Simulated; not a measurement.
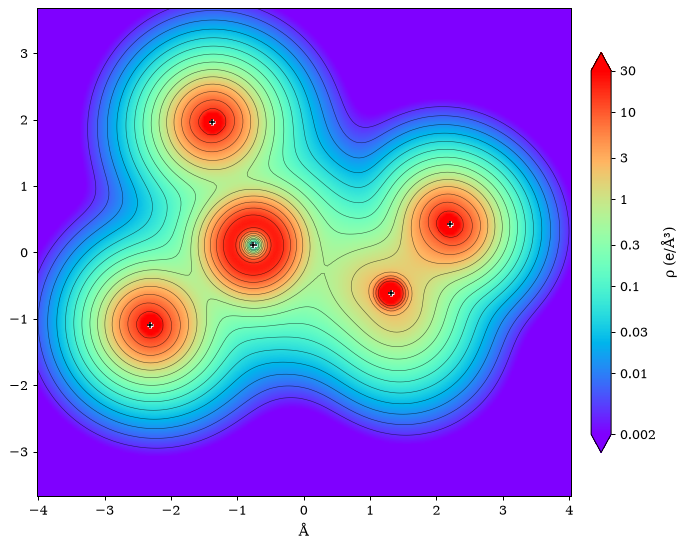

The electron density on a plane through atoms (crosses mark nuclei in the plane).

Theory: isolated molecule in a Gaussian basis; Kohn-Sham density functional theory, functional PBE0.

Candidates:
A. CuGaH₅P₂ (charge +1)
B. CH₂F₃In (SMILES F[CH2][In]([F])[F])
C. H₄Si₂Zn (SMILES [SiH2]=[SiH][ZnH])

Which system is this?

Answer. Candidate B: CH₂F₃In on the plane of atoms F3, C1 and In5, which holds C, F and In. C–F (1.37 Å): ρ at the midpoint is about 2.1 e/Å³, with its minimum of 1.7 e/Å³ about 0.5 Å from C. In–F (1.96 Å): the density is about 0.77 e/Å³ at the midpoint.

Time and hardware: 3 timed runs behind this (inputs of 7 to 9 atoms) took 4.5 to 16 s of wall time each, on 1 to 2 threads of AMD EPYC 9R45 (Zen 5) or Arm Neoverse V1. The hosts were shared, and the program was a development build.
